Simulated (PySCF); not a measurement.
# Excited-state calculation of C$_{4}$H$_{8}$S

C$_{4}$H$_{8}$S (tetrahydrothiophene), SMILES C1CCSC1, computed with TDDFT PBE0/def2-SVP, vertical, gas phase, core orbitals frozen in the response (PySCF 2.14.0).

The geometry comes from this level: PBE0-D3(BJ)/def2-SVP.

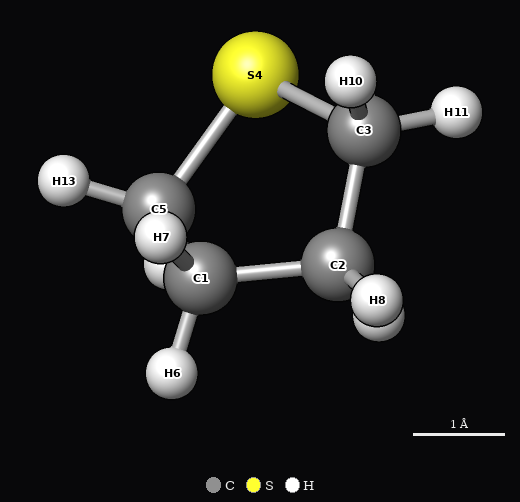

The structure (ball-and-stick view, seen at a tilt; atoms are numbered from 1 in the order of the input).

### Input file
```
{"job": {"kind": "uv", "xc": "PBE0", "basis": "def2-SVP"}, "charge": 0, "multiplicity": 1}
C      0.621087    -0.829829    -0.124184
C     -0.874771    -0.567373    -0.005436
C     -1.089704     0.870691    -0.456711
S      0.326853     1.827336     0.203087
C      1.317182     0.330568     0.576233
H      0.915454    -1.796339     0.315279
H      0.909016    -0.848302    -1.188584
H     -1.475723    -1.270539    -0.604091
H     -1.186847    -0.676422     1.046771
H     -1.098519     0.945456    -1.555925
H     -2.026838     1.302610    -0.076942
H      1.344875     0.178955     1.666803
H      2.348568     0.481088     0.225908
```

The first line tells a small driver script what to run in PySCF; the rest is the geometry in Å.

Launched with:
```bash
OMP_NUM_THREADS=1 python <driver script> task.json out
```

### The program's output
```
coarse grid: 10928 points
cycle   1  E = -554.7895665319  dE =  4.055e-01  |g| = 2.418e-01  |ddm| = 3.610e+00
cycle   2  E = -554.7938263314  dE = -4.260e-03  |g| = 2.352e-01  |ddm| = 6.835e-01
cycle   3  E = -554.8082392921  dE = -1.441e-02  |g| = 3.863e-02  |ddm| = 2.833e-01
cycle   4  E = -554.8085854703  dE = -3.462e-04  |g| = 1.405e-02  |ddm| = 9.603e-02
cycle   5  E = -554.8086398128  dE = -5.434e-05  |g| = 4.322e-03  |ddm| = 3.092e-02
cycle   6  E = -554.8086445518  dE = -4.739e-06  |g| = 6.584e-04  |ddm| = 4.923e-03
final grid: 99560 points
cycle   7  E = -554.8684299553  dE = -1.957e-05  |g| = 8.008e-03  |ddm| = 2.996e-02
cycle   8  E = -554.8684160107  dE =  1.394e-05  |g| = 1.077e-02  |ddm| = 2.215e-02
cycle   9  E = -554.8684470715  dE = -3.106e-05  |g| = 4.982e-04  |ddm| = 1.374e-02
cycle  10  E = -554.8684471350  dE = -6.350e-08  |g| = 1.107e-04  |ddm| = 8.429e-04
cycle  11  E = -554.8684471378  dE = -2.871e-09  |g| = 3.493e-05  |ddm| = 1.802e-04
cycle  12  E = -554.8684471382  dE = -3.181e-10  |g| = 7.234e-06  |ddm| = 5.701e-05
```

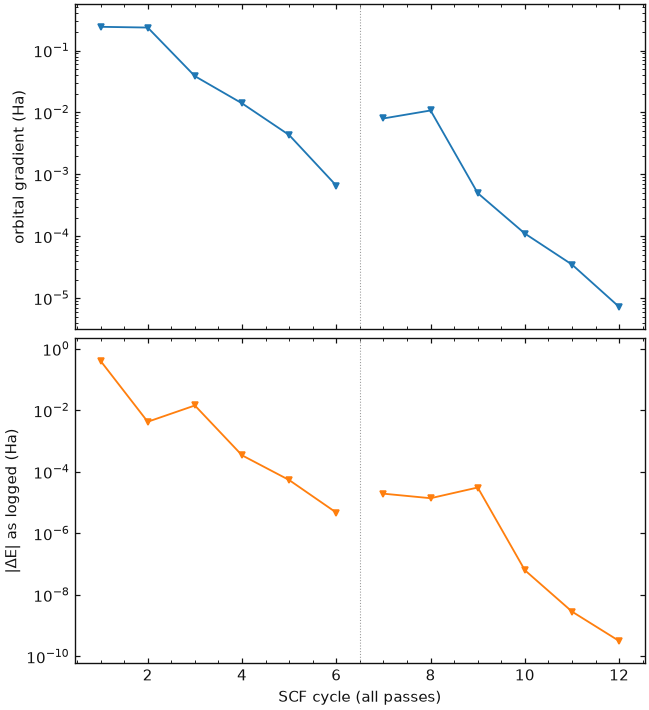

Convergence of the self-consistent field: orbital gradient and size of the energy change against the SCF cycle. The dotted line marks the change from a coarse to the final integration grid. The first 6 cycles use a coarse grid, the final grid takes over at cycle 7, and the field converges after 12 cycles in all.

```
converged SCF energy = -554.8684471382

Static polarisability (au): isotropic 55.796, principal 46.218 59.321 61.848

Singlet excitations
state   eV       nm        f      main configurations
  1   5.6712    218.6   0.00024   H->L 0.52, H->L+1 0.47
  2   6.3826    194.3   0.00068   H->L+1 0.52, H->L 0.47
  3   7.2082    172.0   0.00617   H->L+2 0.99
  4   7.5389    164.5   0.00067   H->L+3 0.94
  5   7.7628    159.7   0.00112   H->L+4 0.96
  6   8.4217    147.2   0.00662   H->L+5 0.94
  7   8.6227    143.8   0.02688   H->L+7 0.88
  8   8.7239    142.1   0.00318   H->L+6 0.92
  9   8.8339    140.4   0.08050   H-1->L 0.90
 10   8.8590    140.0   0.06631   H-1->L+1 0.93

Triplet excitations (Tamm-Dancoff, eV): 5.0346 5.9154 6.8463 7.0169
```

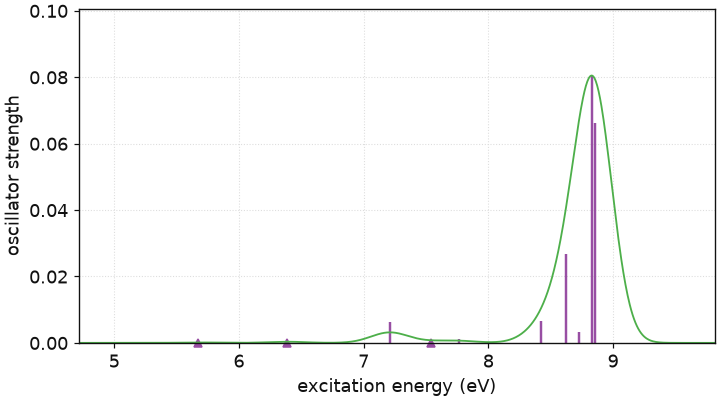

Computed excitations as sticks (degenerate states added up, dark ones marked on the axis), with a Gaussian envelope of 0.35 eV full width at half maximum, scaled to the tallest. Of the 10 states the lowest lies at 5.67 eV (f = 0.000); the strongest line is at 8.83 eV, or 140 nm (f = 0.081).

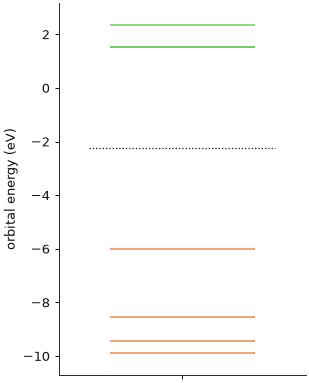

Orbital energies near the frontier; the dotted line parts filled from empty levels, and levels within 0.02 eV of each other stand side by side. Highest filled −6.01 eV, lowest empty 1.52 eV, 7.53 eV apart.

### Results in brief

```json
{"quantity": "outcome", "value": "converged"}
{"quantity": "total energy", "value": "−554.868447 hartree"}
{"quantity": "HOMO", "value": "−6.01 eV"}
{"quantity": "LUMO", "value": "1.52 eV"}
{"quantity": "dipole moment", "value": "2.03 D"}
{"quantity": "mean polarisability", "value": "55.80 a.u."}
{"quantity": "lowest singlet excitation", "value": "5.67 eV"}
{"quantity": "hardware", "value": "1 CPU thread, shared host"}
{"quantity": "wall time", "value": "18 s"}
{"quantity": "peak memory", "value": "0.54 GiB"}
```

Hardware: one thread of Arm Neoverse N1. The machine was shared with other jobs.
